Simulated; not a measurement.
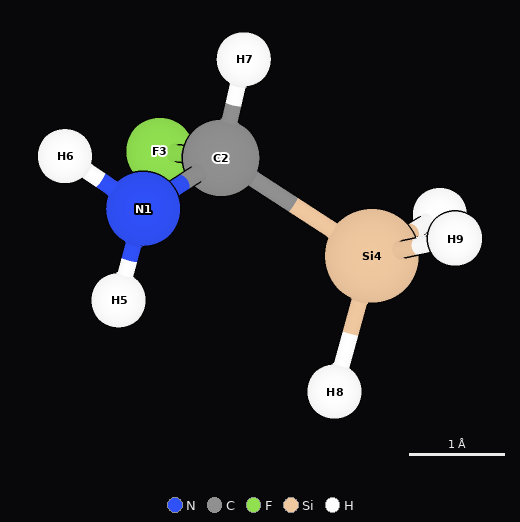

**Figure 1.** The input geometry (ball-and-stick view, seen at a tilt; atoms are numbered from 1 in the order of the input).

# Run report: CH$_{6}$FNSi (charge +1), single-point calculation

The run: single-point calculation of CH$_{6}$FNSi, charge +1, multiplicity 2. Method and program: UKS B97M-V/def2-TZVPP.

The geometry comes from this level: PBE0-D4/def2-TZVP.

### Input
```yaml
crystal:
  periodic: [false, false, false]
  atoms:
    - {symbol: N, position_ang: [-0.709346, 1.106177, -0.683676]}
    - {symbol: C, position_ang: [0.455500, 0.478494, -0.215259]}
    - {symbol: F, position_ang: [1.309789, 0.039188, -1.266284]}
    - {symbol: Si, position_ang: [0.043507, -1.040192, 0.858660]}
    - {symbol: H, position_ang: [-1.314635, 0.492150, -1.210329]}
    - {symbol: H, position_ang: [-0.533610, 1.953528, -1.206653]}
    - {symbol: H, position_ang: [1.050903, 1.206171, 0.345371]}
    - {symbol: H, position_ang: [-0.942284, -1.872066, 0.117618]}
    - {symbol: H, position_ang: [-0.551143, -0.588755, 2.142393]}
    - {symbol: H, position_ang: [1.274218, -1.825893, 1.121060]}
basis:
  gaussian: {orbitals: def2-TZVPP}
total_charge: 1
magnetization: {spin_polarized: true, initial_magnetization: 1}
hamiltonian: {xc: {name: B97M-V}}
accuracy: high
smearing: {width: 0.1}
output: {forces: true}
```

Command:
```bash
dft run in.yaml --threads 2 --pin off --events-out ev --progress --plain --max-ram 4352MiB
```

### Log
```
Error: YAML parse error: error: line 20 column 1: unknown field `smearing`, expected one of crystal, accuracy, basis, kpoints, hamiltonian, magnetization, projection, total_charge, correlation, batch, efield, external_charges, scf, relax, neb, saddle, md, ramp, phonons, dielectric, real_time, elastic, magnetic_configurations, gw, evaluate, workflow, output, checkpoint, execution
  --> <input>:20:1
   |
18 | hamiltonian: {xc: {name: B97M-V}}
19 | accuracy: high
20 | smearing: {width: 0.1}
   | ^ unknown field `smearing`, expected one of crystal, accuracy, basis, kpoints, hamiltonian, magnetization, projection, total_charge, correlation, batch, efield, external_charges, scf, relax, neb, saddle, md, ramp, phonons, dielectric, real_time, elastic, magnetic_configurations, gw, evaluate, workflow, output, checkpoint, execution
21 | output: {forces: true}
   |
```

### Outcome

| quantity | value |
| --- | --- |
| outcome | refused by the program |
| hardware | 2 threads of Arm Neoverse V1, 23 GiB of memory available, shared host |

### What went wrong

The input was spoiled on purpose: key. The program refused the input: “YAML parse error: error: line 20 column 1: unknown field `smearing`, expected one of crystal, accuracy, basis, kpoints, hamiltonian, magnetization, projection, total_charge, correlation, batch, efield, external_charges, scf, relax, neb, saddle, md, ramp, phonons, dielectric, real_time, elastic, …”

Timing: the run behind this (10 atoms in its input) lasted 0.05 s of wall time on 2 threads of Arm Neoverse V1. The machine was shared, so the time is rough. The program was a development build.
